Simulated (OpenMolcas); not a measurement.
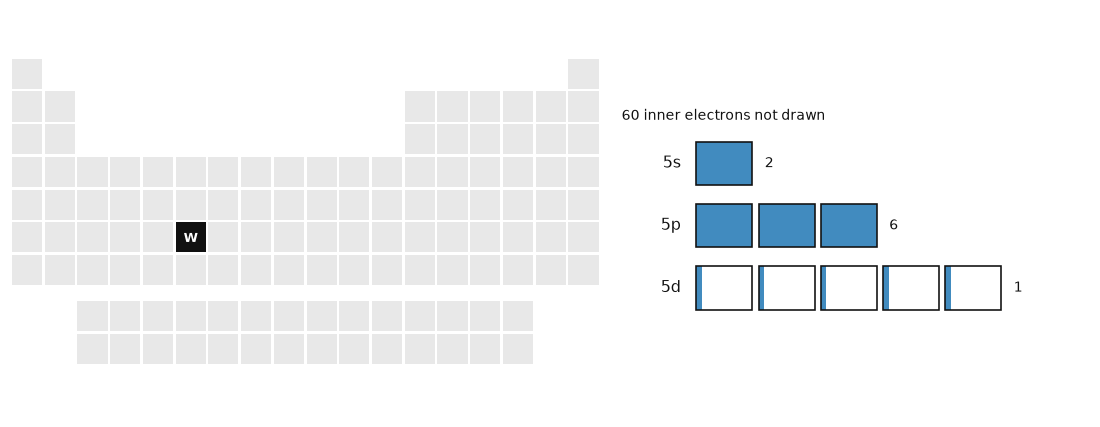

Fig. 1: Left, the place of tungsten in the periodic table; right, the outer shells of the leading configuration of the lowest level: a box for each of the 2l + 1 orbitals, shaded by the share of the shell that is filled, with the electron count at the right.

**Multiconfigurational calculation for W⁵⁺ complex**

System: W⁵⁺ with 6 ligands (F; octahedron, 1.93 Å), neutralised by 6 outer point charges of +0.17 e, whose field is part of the energies.
Method: state-averaged CASSCF, active space 1 electron in the shell 5d, basis ANO-RCC-VDZP on the metal and ANO-RCC-VDZP on the ligands, DKH2 scalar Hamiltonian, spin-orbit coupling by RASSI with atomic mean-field integrals (OpenMolcas).

Input file:
```
&GATEWAY
Coord
7

W 0.0 0.0 0.0
F 1.930000 0.000000 0.000000
F 0.000000 1.930000 0.000000
F -1.930000 0.000000 0.000000
F 0.000000 -1.930000 0.000000
F 0.000000 0.000000 1.930000
F 0.000000 0.000000 -1.930000
Basis=W.ANO-RCC-VDZP,F.ANO-RCC-VDZP
Group=XYZ
NoMove
AngMom=0.0 0.0 0.0
AMFI
RICD
XField
3 Angstrom 0
5.130000 0.000000 0.000000 0.166667
0.000000 5.130000 0.000000 0.166667
0.000000 0.000000 5.130000 0.166667
&SEWARD
&RASSCF
FileOrb=start.orb
Symmetry=1
Spin=2
nActEl=1 0 0
Inactive=30 34
Ras2=5 0
CIRoot=5 5 1
SDav=5
CIMx=300
Iter=150 100
PrWF=0.3
OrbListing=Nothing
MaxOrb=0
LevShft=1.0
>>> COPY $Project.JobIph JOB001
&RASSI
NrOfJobIphs=1 5
1 2 3 4 5
IphNames
JOB001
EJob
SpinOrbit
DIPRint=1.0
SOCoupling=1000.0
Subsets=2
Property=9
'ANGMOM' 1 'ANGMOM' 2 'ANGMOM' 3 'MLTPL  1' 1 'MLTPL  1' 2 'MLTPL  1' 3
'AMFI' 1 'AMFI' 2 'AMFI' 3
SOProperty=3
'ANGMOM' 1 'ANGMOM' 2 'ANGMOM' 3
```

The file start.orb holds starting orbitals from an earlier step. A driver script formed the levels outside the program, from RASSI's spin-orbit matrix and the active-space energies, averaged over the components of each term or state.

Hardware: 1 thread of Arm Neoverse V2, 24 GiB of memory available, shared host.

Command:
```bash
OMP_NUM_THREADS=1 MOLCAS_MEM=2457 MOLCAS_PROJECT=a pymolcas a.inp > a.log  # once for each step of the input, in one work folder
```

Output (extracts):
```
--- SEWARD ---
Basis set label: W.ANO-RCC...7S6P4D2F1G.

      Electronic valence basis set:
      ------------------
      Associated Effective Charge  74.000000 au
      Associated Actual Charge     74.000000 au
      Nuclear Model: Point charge

      Shell  nPrim  nBasis  Cartesian Spherical Contaminant
         s      24       7        X
         p      21       6        X
         d      15       4                 X
         f      11       2                 X
         g       4       1                 X
                  Relativistic Douglas-Kroll-Hess integrals:
                    - DKH order of Hamiltonian: 2
                    - DKH order of Properties : 0
                  Atomic mean-field integrals
--- RASSCF ---
Wave function specifications:
      -----------------------------

      Number of closed shell electrons         128
      Number of electrons in active shells       1
      Max number of holes in RAS1 space          0
      Max nr of electrons in RAS3 space          0
      Number of inactive orbitals               64
      Number of active orbitals                  5
      Number of secondary orbitals              83
      Spin quantum number                      0.5
      State symmetry                             1
Orbital specifications:
      -----------------------

      Symmetry species                           1   2
                                                ag  au
      Frozen orbitals                            0   0
      Inactive orbitals                         30  34
      Active orbitals                            5   0
      RAS1 orbitals                              0   0
      RAS2 orbitals                              5   0
      RAS3 orbitals                              0   0
      Secondary orbitals                        43  40
      Deleted orbitals                           0   0
      Number of basis functions                 78  74
      Number of CSFs                             5
      Number of root(s) required                 5
      Iter CI   SX   CI       RASSCF       Energy    max ROT     max BLB   max BLB  Level Ln srch  Step   QN
          iter iter root      energy       change     param      element    value   shift minimum  type update
 Nr of preliminary CI iterations:   1
      Total energies have been shifted. Add               -16000.00 au
        1   1   10    0  -723.66998597    0.00E+00  -1.29E-01*  30  33 1  4.14E-01*  0.93   0.00    SX    NO
        2   1   10    0  -724.80107337   -1.13E+00* -1.06E-01*  30  33 1  2.83E-01*  0.63   0.00    SX    NO
        3   1   10    0  -725.08562685   -2.85E-01* -4.34E-02   30  33 1  1.22E-01*  0.72   0.00    SX    NO
        4   1   10    0  -725.13644142   -5.08E-02*  1.71E-02   30  33 1  4.97E-02*  0.76   0.00    SX    NO
        5   1    9    0  -725.14797725   -1.15E-02*  1.84E-02   30  33 1  2.66E-02*  0.77   1.56    QN   YES
        6   1    9    0  -725.15203660   -4.06E-03*  4.90E-03   13  38 2 -1.17E-02*  0.78   0.94    QN   YES
        7   1    8    0  -725.15227118   -2.35E-04* -2.57E-03   30  33 1 -1.85E-03*  0.77   1.18    QN   YES
        8   1    8    0  -725.15231218   -4.10E-05* -1.42E-03   13  38 2  1.38E-03*  0.77   1.56    LS   YES
        9   1    8    0  -725.15231821   -6.03E-06*  4.16E-04   13  38 2  1.35E-03*  0.77   1.01    QN   YES
       10   1    7    0  -725.15232429   -6.08E-06*  3.11E-04   20  34 1 -4.17E-04*  0.77   1.75    LS   YES
       11   1    7    0  -725.15232565   -1.37E-06* -2.25E-04   11  36 2 -7.38E-04*  0.77   1.00    QN   YES
       12   1    7    0  -725.15232671   -1.06E-06* -1.77E-04   13  38 2 -2.50E-04*  0.77   1.79    LS   YES
       13   1    6    0  -725.15232697   -2.55E-07*  6.34E-05   11  36 2  1.42E-04*  0.77   1.00    QN   YES
       14   1    6    0  -725.15232705   -7.80E-08*  4.84E-05   11  36 2  4.88E-05   0.77   1.47    QN   YES
       15   1    5    0  -725.15232707   -1.81E-08* -5.80E-06   17  42 2  1.03E-05   0.77   1.10    QN   YES
       16   1    4    0  -725.15232707   -9.93E-10  -2.21E-06   17  42 2  4.99E-06   0.77   1.40    QN   YES
      Convergence after 16 iterations
       17   1    4    0  -725.15232707   -1.53E-10  -2.21E-06   18  51 1  2.11E-06   0.77   1.40    QN   YES
      Natural orbitals and occupation numbers for root  1
      sym 1:   1.000000  -0.000000   0.000000   0.000000   0.000000
      Natural orbitals and occupation numbers for root  2
      sym 1:   0.000000   1.000000  -0.000000  -0.000000  -0.000000
      Natural orbitals and occupation numbers for root  3
      sym 1:   0.000000   0.000000   0.000000   1.000000   0.000000
::    RASSCF root number  1 Total energy: -16725.22494779
::    RASSCF root number  2 Total energy: -16725.22494779
::    RASSCF root number  3 Total energy: -16725.22494779
::    RASSCF root number  4 Total energy: -16725.04339598
::    RASSCF root number  5 Total energy: -16725.04339598
--- RASSI ---
SPIN-FREE ENERGIES:
  (Shifted by EMIN (a.u.) =     -16725.2249477893)

 SF State       Relative EMIN(au)   Rel lowest level(eV)    D:o, cm**(-1)

     1             0.0000000000        0.0000000000              0.0000
     2             0.0000000000        0.0000000000              0.0000
     3             0.0000000000        0.0000000000              0.0000
     4             0.1815518047        4.9402762823          39846.0154
     5             0.1815518059        4.9402763139          39846.0157
     Dipole printing threshold changed to   1.00000000E+00
Eigenvalues of complex Hamiltonian:
   -----------------------------------
  (Shifted by EMIN (a.u.) =     -16725.2249477893)

 SO State       Relative EMIN(au)   Rel lowest level(eV)    D:o, cm**(-1)

     1            -0.0086209064        0.0000000003              0.0000
     2            -0.0086209064        0.0000000003              0.0000
     3            -0.0086209065        0.0000000000              0.0000
     4            -0.0086209065        0.0000000000              0.0000
     5             0.0138467856        0.6113770464           4931.0884
     6             0.0138467856        0.6113770464           4931.0884
     7             0.1832493184        5.2210547975          42110.6469
     8             0.1832493184        5.2210547975          42110.6469
     9             0.1832493195        5.2210548288          42110.6471
    10             0.1832493195        5.2210548288          42110.6471
Weights of the five most important spin-orbit-free states for each spin-orbit state.

 SO State  Total energy (au)           Spin-free states, spin, and weights
 -------------------------------------------------------------------------------------------------------
    1        -0.008621       3 0.5  0.5018    2 0.5  0.4893    5 0.5  0.0087    1 0.5  0.0001    4 0.5  0.0001
    2        -0.008621       3 0.5  0.5039    2 0.5  0.4871    5 0.5  0.0087    1 0.5  0.0002    4 0.5  0.0001
    3        -0.008621       1 0.5  0.6607    2 0.5  0.1715    3 0.5  0.1590    4 0.5  0.0087    5 0.5  0.0001
    4        -0.008621       1 0.5  0.6606    2 0.5  0.1737    3 0.5  0.1569    4 0.5  0.0087    5 0.5  0.0001
    5         0.013847       2 0.5  0.3333    3 0.5  0.3333    1 0.5  0.3333    4 0.5  0.0000    5 0.5  0.0000
    6         0.013847       2 0.5  0.3333    3 0.5  0.3333    1 0.5  0.3333    4 0.5  0.0000    5 0.5  0.0000
    7         0.183249       4 0.5  0.9912    1 0.5  0.0058    3 0.5  0.0020    2 0.5  0.0010    5 0.5  0.0000
    8         0.183249       4 0.5  0.9912    1 0.5  0.0058    3 0.5  0.0020    2 0.5  0.0010    5 0.5  0.0000
    9         0.183249       5 0.5  0.9912    2 0.5  0.0049    3 0.5  0.0039    1 0.5  0.0001    4 0.5  0.0000
   10         0.183249       5 0.5  0.9912    2 0.5  0.0049    3 0.5  0.0039    1 0.5  0.0001    4 0.5  0.0000
 -------------------------------------------------------------------------------------------------------
```

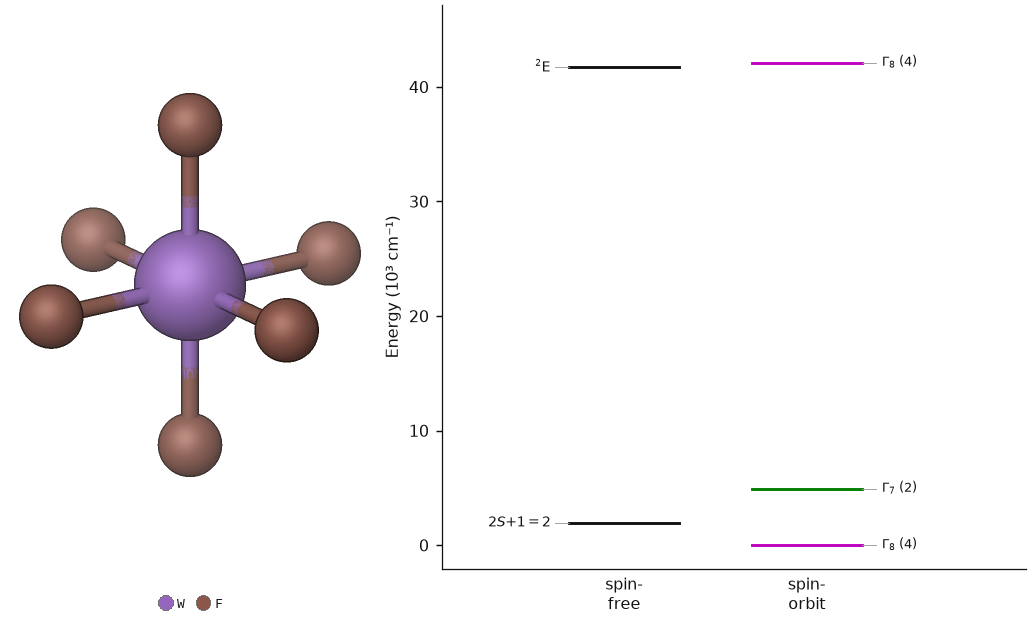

Fig. 2: W⁵⁺ (5d) with 6 ligands, F⁻, at 1.93 Å (arrangement: octahedron, Oh), neutralised by outer point charges of +0.17 e, and its levels. Labels give the representation in O, Td, D4 or D3 as the site allows (double group for half-integer spin) where it could be assigned and, in brackets, the degeneracy; spin-free states, where drawn, share the zero of the spin-orbit levels. The ground level is Γ₈, 4-fold degenerate, 100 % from states of spin multiplicity 2. The next level lies at 4,930 cm⁻¹ (Γ₇). A ligand-field fit to the spin-free states gives |10Dq| = 39,800 cm⁻¹. The active orbitals hold 72 to 85 % metal character (Löwdin), and the Mulliken charge of the metal is +2.72.

Results in brief:

| quantity | value |
| --- | --- |
| outcome | converged |
| energy of the lowest spin-free term | −16725.22495 hartree |
| energy of the lowest spin-orbit level | −16725.23357 hartree |
| largest spread among components of a term | 0.0 cm⁻¹ |
| wall time | 12 s |
| peak memory | 0.6 GiB |

Notes:

To bear in mind: covalent bonds, ligand orbitals missing from the active space; distances are set from ionic radii, not optimised.
